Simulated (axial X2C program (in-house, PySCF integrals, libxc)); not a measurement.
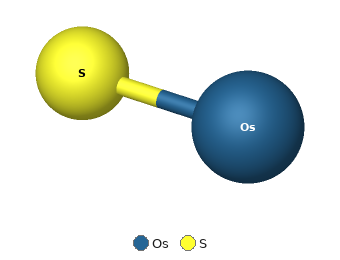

**Figure 1.** The molecule at the reference distance of 2.053 Å.

Run report: OsS⁺, relativistic diatomic calculation

System: OsS⁺, single determinant with M_S = 5/2 and |Λ| = 0.
Method: PBE0, spin-free X2C-1e, Os dyall-cv3z, S dyall-av3z (cores contracted) (axial X2C program (in-house, PySCF integrals, libxc)).

**Log**
```
spin-free X2C-1e  PBE0
basis functions 240  fitting functions 1198  grid points 5078
iter        total energy     max residual
   1     -17645.836431860     7.89e+01
   2     -17648.095873631     7.49e+01
   3     -17649.599845875     6.84e+01
   4     -17651.123827834     5.47e+01
   5     -17653.651457599     1.96e+01
   6     -17654.076375154     1.17e+01
   7     -17654.092819432     1.02e+01
   8     -17654.293873693     6.45e+00
   9     -17654.323385325     1.86e+00
  10     -17654.347554099     6.68e-01
  11     -17654.360645076     1.77e+00
  12     -17654.367038292     7.84e-01
  13     -17654.370434269     8.41e-01
  14     -17654.372931912     6.58e-01
  15     -17654.374282385     1.89e-01
  16     -17654.374820896     1.08e-01
  17     -17654.374997797     6.55e-02
  18     -17654.375085223     2.70e-02
  19     -17654.375112236     1.21e-02
  20     -17654.375124107     2.86e-02
  21     -17654.375129640     1.24e-02
  22     -17654.375131397     1.97e-02
  23     -17654.375132290     1.12e-02
  24     -17654.375132638     3.38e-03
  25     -17654.375132771     1.40e-03
  26     -17654.375132836     1.24e-03
  27     -17654.375132872     7.69e-04
  28     -17654.375132888     7.58e-04
  29     -17654.375132900     5.53e-04
  30     -17654.375132905     5.52e-04
  31     -17654.375132908     2.35e-04
  32     -17654.375132909     1.89e-04
  33     -17654.375132909     8.99e-05
  34     -17654.375132909     2.11e-05
  35     -17654.375132909     1.58e-05
converged
one-electron -24817.72445732  Coulomb 7220.03533374  exact exchange -91.08012093  xc functional -279.03963826  nuclear repulsion 313.43374987
```

**The points of the curve**

```tsv
R (Å)	E (hartree)	dipole (D; origin at the first atom, positive when the second is positive)	highest filled (eV)	lowest empty (eV)
1.930	−17654.358456	0.26	−13.14	−10.29
1.991	−17654.369938	0.25	−13.24	−10.21
2.053	−17654.375133	0.26	−13.33	−10.13
2.125	−17654.375215	0.31	−13.43	−10.04
2.197	−17654.370645	0.40	−13.52	−9.95
```

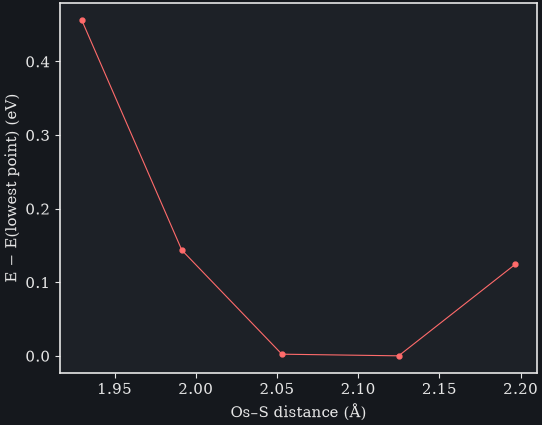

**Figure 2.** Energy at 5 bond lengths, for one set of occupations held fixed; the line joins the points. A polynomial of degree 3 through 5 points gives rₑ = 2.089 Å, ωₑ = 535.3 cm⁻¹ and Bₑ = 0.1409 cm⁻¹. The minimum lies 4.21 eV below Os⁺ + S, each computed as one determinant at the same level.

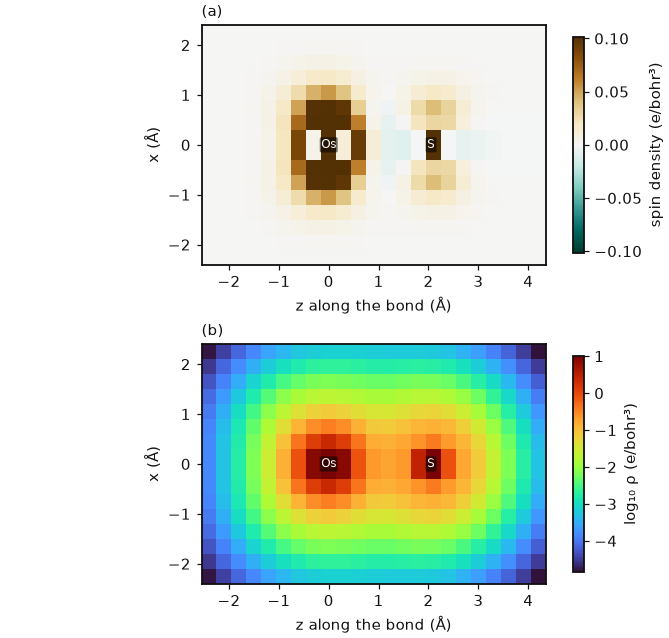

**Figure 3.** (a) spin density; (b) electron density on a logarithmic scale, in a plane that holds the axis, at 2.05 Å, on points 0.3 Å apart (one half computed, the other mirrored); the structure near the nuclei is finer than these points.

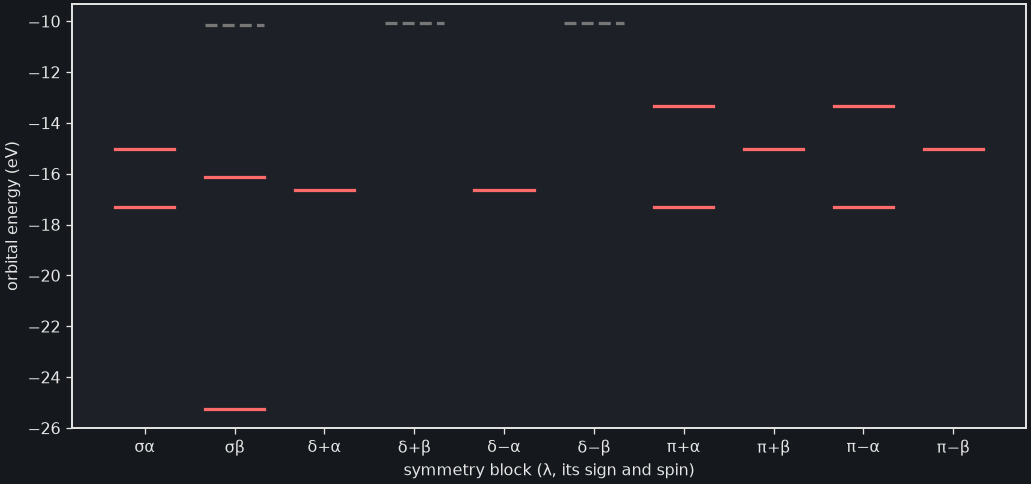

**Figure 4.** Orbital energies near the frontier at 2.05 Å, filled (solid) and empty (dashed); a label such as π−α means λ = −1 and α spin. The highest filled orbital (π+α; 55 % S p, 28 % Os d) lies at −13.33 eV, the lowest empty one (σβ; 42 % Os d, 37 % Os s) at −10.13 eV.

**Input**
```
{"zs": [76, 16], "q": 1, "bas": ["dyall-cv3z", "dyall-av3z"], "levels": ["PBE0", "HF", "BLYP"], "cc": true, "r0": 2.1, "thr": -2.0, "nmax": 90, "npts": 10, "nst": 2, "ntry": 6}
```

The line is the task of a batch: nuclear charges, charge, bases, the levels to run, a first guess of the distance and further settings. This report covers PBE0 without spin-orbit coupling. The log is that of the reference distance 2.053 Å.

The run was one of a batch that the task file lists, launched with:
```bash
python <driver script> task.json out
```

**Key numbers**

| quantity | value |
| --- | --- |
| outcome | converged |
| bond length rₑ | 2.089 Å |
| ωₑ | 535.3 cm⁻¹ |
| energy at the minimum | −17654.37586 hartree |
| depth below the fragments | 4.21 eV |
| largest ⟨S²⟩ along the curve | 8.77 |
| hardware | 1 thread of Arm Neoverse V1, 24 GiB of memory available, shared host |
| wall time | 16 s |
| peak memory | 0.9 GiB |

**Remarks**

Limits: 5 of the 10 points asked for were kept.
